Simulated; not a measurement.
System: MgPbBr₃, space group P-62m, 5 atoms in the cell.

```cif
data_structure
_symmetry_space_group_name_H-M 'P 1'
_symmetry_Int_Tables_number 1
_cell_length_a 7.8468
_cell_length_b 7.8468
_cell_length_c 5.7447
_cell_angle_alpha 90.000
_cell_angle_beta 90.000
_cell_angle_gamma 120.000
_cell_volume 306.33
loop_
_atom_site_label
_atom_site_type_symbol
_atom_site_fract_x
_atom_site_fract_y
_atom_site_fract_z
_atom_site_occupancy
Mg1 Mg 0.00000 0.00000 0.00000 1
Pb1 Pb 0.00000 0.00000 0.50000 1
Br1 Br 0.35122 0.00000 0.50000 1
Br2 Br 0.00000 0.35122 0.50000 1
Br3 Br 0.64878 0.64878 0.50000 1
```

DFT PBE, scalar-relativistic, plane waves, PAW, no spin polarisation, 6×6×8 k mesh, 420 eV cutoff.

What does the calculation give for the electronic structure? The path is Γ–M–K–Γ–A–L–H–A|L–M|H–K.

A metal: 1 band crosses the Fermi level along this path. At L the nearest levels lie 0.10 eV below and 3.84 eV above the Fermi level. 5 bands within 1.5 eV of the Fermi level are narrower than 0.3 eV along the path; they lie between −1.4 and −0.3 eV and signal localised states. The density of states at the Fermi level isn't well fixed here: it changes fast, and within 0.3 eV it runs from 0.089 to 8.5 per eV and cell.

The structure is an invented one, so it need not be a known or stable phase. Spin-orbit coupling is left out, which matters for Pb.

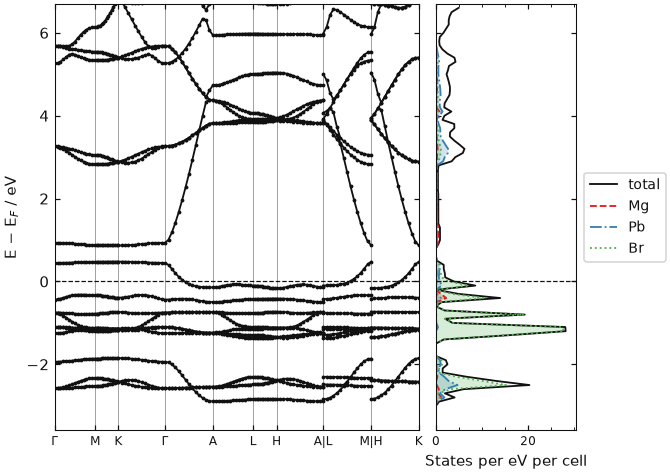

Band structure and density of states. Energies are counted from the Fermi level. The partial curves are projected on Löwdin-orthogonalised atomic shells; they sum to less than the total at higher energies, where shells without a projector contribute.

Cost: the PBE single point behind this (5 atoms in its input) needed 2.9 min on one thread of Intel Xeon Platinum 8488C (Sapphire Rapids), with a peak memory of 1.1 GiB. The command was `dft run input.yaml --threads 1 --pin off --max-ram 2560MiB --backend cpu --events-out ev --progress --plain --runs-dir out`. The host was shared, and the program was a development build.
